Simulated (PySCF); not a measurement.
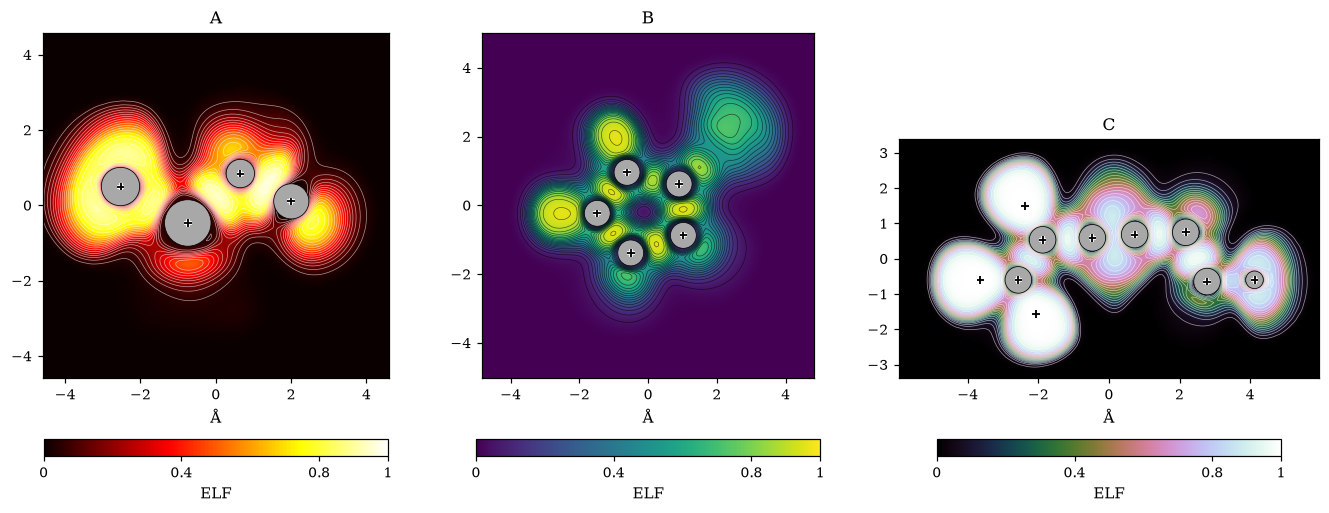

The ELF of 3 systems, each on a plane through atoms (crosses mark nuclei in the plane; grey discs cover the cores).

Theory: PBE0/pcSseg-1, SCF density, gas phase, non-relativistic in PySCF.

System 1: C₆H₅F₃, the plane of atoms C2, C1 and H11. Geometry: GFN2-xTB, NEB image 0 of 0 to 8.

```xyz
14

C     3.0498    0.2389    0.5172
C     2.3388   -0.5805   -0.2479
C     0.9333   -0.5249   -0.3478
C    -0.2638   -0.5134   -0.4629
C    -1.7082   -0.4623   -0.5704
C    -2.2756    0.6473    0.3016
F    -1.8215    1.8594   -0.0425
F    -3.6165    0.7028    0.2087
F    -1.9923    0.4816    1.6000
H     2.5812    1.0036    1.1135
H     4.1224    0.1664    0.5694
H     2.8118   -1.3491   -0.8465
H    -2.1513   -1.4066   -0.2414
H    -2.0088   -0.2637   -1.6031
```

System 2: C₈H₁₀, the plane of atoms C3, C4 and C5. Geometry: GFN2-xTB, MD frame at 250 fs, 300 K.

```xyz
18

C     2.8164    1.0455    0.2259
C     1.6891    0.7310    0.0400
C     0.4264    0.0543    0.0731
C    -0.8926    0.7570   -0.0688
C    -1.7358   -0.2078   -1.0512
C    -0.8753   -1.3288   -1.6081
C     0.3415   -1.2568   -0.7550
C     0.3911   -1.2402    0.7629
H     3.8012    1.4759    0.2078
H    -0.7597    1.6969   -0.6574
H    -1.4851    0.8735    0.7923
H    -2.6084   -0.6985   -0.6008
H    -2.1896    0.3944   -1.8593
H    -0.5459   -1.0755   -2.6003
H    -1.3010   -2.3254   -1.6019
H     1.2773   -1.5005   -1.2022
H    -0.5540   -1.5651    1.2736
H     1.2615   -1.7129    1.1821
```

System 3: CH₇BClPSi, the plane of atoms C2, Si3 and Cl5. Geometry: GFN2-xTB, NEB image 0 of 0 to 8.

```xyz
12

B    -1.6624    0.8808   -0.1402
C    -1.1301   -0.5572   -0.3641
Si    0.5964   -0.6851    0.4588
P     2.0569    0.5236   -0.7504
Cl    1.2059   -2.6202    0.3664
H    -2.3330    1.1263    0.7860
H    -1.3462    1.7396   -0.8698
H    -0.9825   -0.8003   -1.4172
H    -1.7528   -1.3344    0.0762
H     0.5318   -0.3540    1.8886
H     3.1193    0.3452    0.1225
H     1.6979    1.7351   -0.1827
```

Which map belongs to which system?

Panel A is system 3, CH₇BClPSi: the plane holds B, C, Si and Cl. C–B (1.55 Å): the ELF peaks at about 0.95 between the atoms, as expected for a shared electron pair. Panel B is system 2, C₈H₁₀: the plane holds C. Panel C is system 1, C₆H₅F₃: the plane holds C, F and H. C–C (1.20 Å): the ELF peaks at about 0.85 between the atoms: a multiple bond.

Cost: 3 timed runs behind this (PBE0/pcSseg-1 NMR shielding; inputs of 12 to 18 atoms) took 37 s to 1.9 min of wall time each, on one thread of Intel Xeon at 2.5 GHz. The hosts were shared with other jobs.
